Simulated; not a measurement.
A series of calculations on C₂H₇BrOSi

Part 1: Relaxation

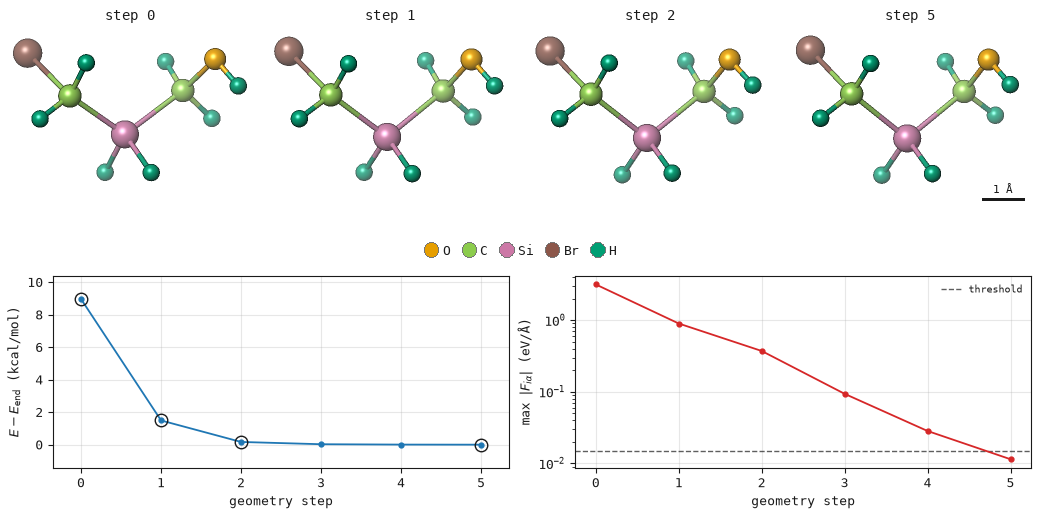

Frames of a relaxation of C$_{2}$H$_{7}$BrOSi, marked on the history of the run. Style: ball-and-stick. Shown from a free direction.

The run was meant to prepare an end point of a later path (torsion) calculation, from a guessed geometry; whether the relaxed structure still is that end point isn't judged here.

Computed with RKS B3LYP/def2-SVP.

Input file:
```yaml
crystal:
  periodic: [false, false, false]
  atoms:
    - { symbol: O, position_ang: [-0.4112, -0.5169, 2.1071] }
    - { symbol: C, position_ang: [-0.7221, 0.507, 1.0832] }
    - { symbol: Si, position_ang: [0.4301, 0.5744, -0.3836] }
    - { symbol: C, position_ang: [0.4679, -0.9388, -1.3974] }
    - { symbol: Br, position_ang: [-1.2954, -1.05, -2.3781] }
    - { symbol: H, position_ang: [0.3333, -0.1732, 2.5835] }
    - { symbol: H, position_ang: [-1.7049, 0.3253, 0.7188] }
    - { symbol: H, position_ang: [-0.7006, 1.5035, 1.5728] }
    - { symbol: H, position_ang: [0.1988, 1.8033, -1.1466] }
    - { symbol: H, position_ang: [1.8412, 0.7418, 0.1981] }
    - { symbol: H, position_ang: [1.1629, -0.9736, -2.1391] }
    - { symbol: H, position_ang: [0.477, -1.858, -0.7847] }
basis:
  gaussian: { orbitals: def2-SVP }
hamiltonian:
  xc: b3lyp
relax:
  f_tol: 0.015
  max_steps: 40
```

Launched with:
```bash
dft run input.yaml --threads 2 --pin off --max-ram 3072MiB --backend cpu --events-out ev --progress --plain --runs-dir out
```

Describe the path.

The energy falls by 8.96 kcal/mol in 5 geometry steps. The largest force component goes from 3.1 to 0.011 eV/Å. The largest move after the best rigid fit is that of H6, 0.24 Å. By element the largest moves are H 0.24 Å, O 0.16 Å, Si 0.11 Å, Br 0.10 Å, C 0.08 Å. Near-neighbour distances that change, for instance: C4–H11 1.017 → 1.098 Å, Si3–C4 1.822 → 1.897 Å, O1–C2 1.481 → 1.427 Å, C4–Br5 2.021 → 1.974 Å. Bond angles that change, for instance: O1–C2–Si3 116.0° → 110.2°, C2–Si3–C4 114.8° → 109.2°, H9–Si3–H10 104.5° → 109.2°. The run took 22 s on 2 threads of Intel(R) Xeon(R) Platinum 8375C CPU @ 2.90GHz (Ice Lake), on a shared host, peak memory 0.35 GiB. From step 0 to 1: H6 moves most (0.10 Å), energy −7.47 kcal/mol. From step 1 to 2: H9 moves most (0.07 Å), energy −1.32 kcal/mol. From step 2 to 5: H6 moves most (0.07 Å), energy −0.17 kcal/mol.

Part 2: Relaxation

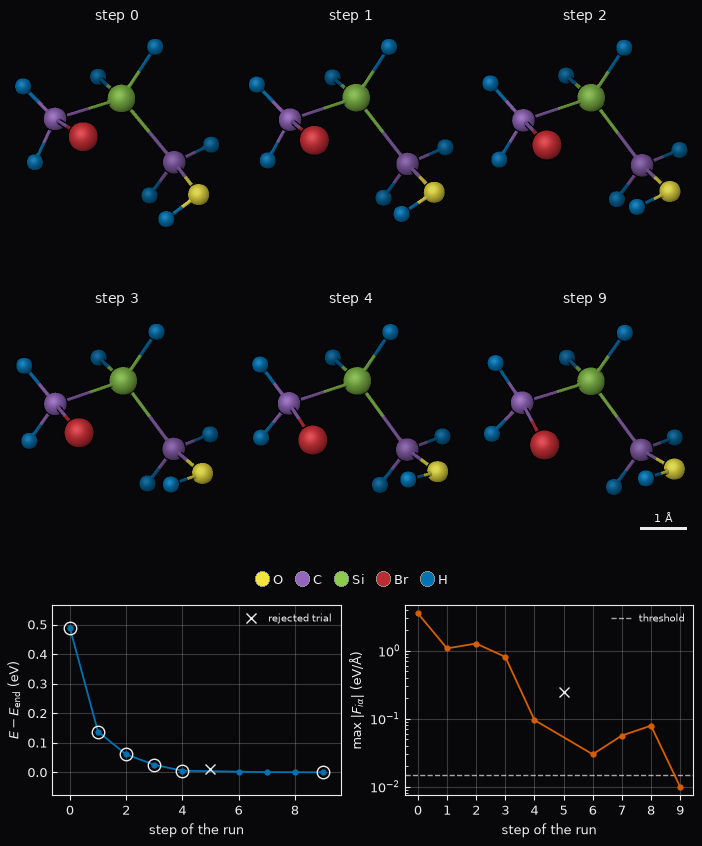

Frames of a relaxation of C₂H₇BrOSi, marked on the history of the run. The picture is a ball-and-stick view, seen from a free direction.

The run was meant to prepare an end point of a later path (torsion) calculation, from a guessed geometry; whether the relaxed structure still is that end point isn't judged here.

Computed with RKS B3LYP/def2-SVP. (no spin polarisation; force threshold 0.015 eV/Å; at most 40 steps)

Describe the path.

The atom that moves furthest after the best rigid fit is an H atom (0.67 Å). By element the largest moves are H 0.67 Å, Br 0.61 Å, O 0.26 Å, C 0.11 Å, Si 0.08 Å. Near-neighbour distances that change, for instance: C–Si 1.822 → 1.906 Å, C–H 1.017 → 1.099 Å, C–O 1.481 → 1.417 Å, C–H 1.064 → 1.104 Å. Bond angles that change, for instance: C–Si–H 114.2° → 108.6°, H–Si–H 104.5° → 109.9°, Si–C–Br 107.3° → 112.3°. Over 8 accepted moves (9 points after the start) the energy falls by 0.489 eV. Largest force component: 3.5 eV/Å at the start, 0.0099 eV/Å at the end. The line search rejected the trial step at point 5 of the run, counted from 0. The run took 36 s on 2 threads of Intel(R) Xeon(R) Platinum 8375C CPU @ 2.90GHz (Ice Lake), with other jobs on the host, peak memory 0.36 GiB. From step 0 to 1: an H atom moves most (0.15 Å), energy −0.351 eV. From step 1 to 2: an H atom moves most (0.19 Å), energy −0.077 eV. From step 2 to 3: an H atom moves most (0.14 Å), energy −0.035 eV. From step 3 to 4: the Br atom moves most (0.19 Å), energy −0.020 eV. From step 4 to 9: the Br atom moves most (0.13 Å), energy −0.005 eV.

| step | E − E(0), eV | largest force component, eV/Å | note |
| --- | --- | --- | --- |
| 0 | 0.0000 | 3.5455 |  |
| 1 | -0.3514 | 1.0842 |  |
| 2 | -0.4280 | 1.2778 |  |
| 3 | -0.4631 | 0.8111 |  |
| 4 | -0.4834 | 0.0954 |  |
| 5 | -0.4775 | 0.2492 | rejected |
| 6 | -0.4866 | 0.0299 |  |
| 7 | -0.4880 | 0.0565 |  |
| 8 | -0.4884 | 0.0790 |  |
| 9 | -0.4889 | 0.0099 |  |

Part 3: Path

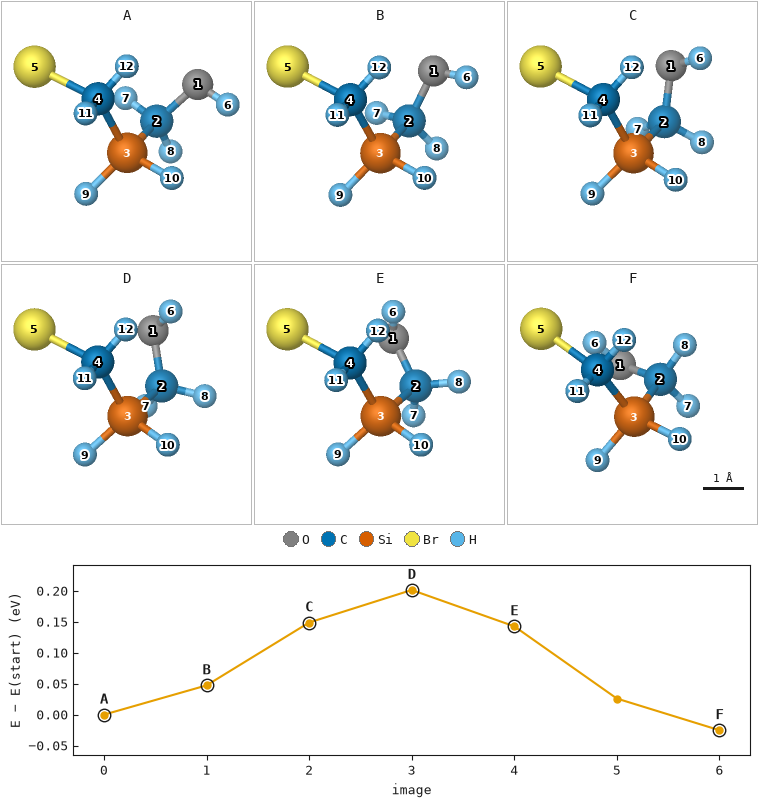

A search for the minimum-energy path of C₂H₇BrOSi by the nudged elastic band. Images are numbered from 0 (start) to 6 (end). Frames A to F are images 0, 1, 2, 3, 4, 6. The picture is a ball-and-stick view, seen from a free direction.

Level of theory: RKS B3LYP/def2-SVP. Run with 5 movable images; climbing image; force threshold 0.05 eV/Å; iteration limit 60; starting path through a guess of the saddle point.

What happens along the path, and what is the barrier?

Answer. Forward barrier 0.202 eV, backward barrier 0.227 eV, with image 3 at the top; the reaction energy is −0.025 eV. The motion is a rotation about the C2–Si3 bond by about 135°. No bond forms or breaks between the ends. Bond angles that change up to the highest image, for instance: O1–C2–Si3 110.2° → 115.1°, Si3–C2–H8 111.9° → 109.3°. The band converged in 7 iterations. The largest component of the band force went from 32 to 0.048 eV/Å. The climbing image converged on the top of the path. Its vibrational analysis gives one imaginary mode (128i cm⁻¹), as a transition state must have.

The run took 2.1 min on 2 threads of Intel(R) Xeon(R) Platinum 8375C CPU @ 2.90GHz (Ice Lake), on a shared host, peak memory 0.35 GiB.
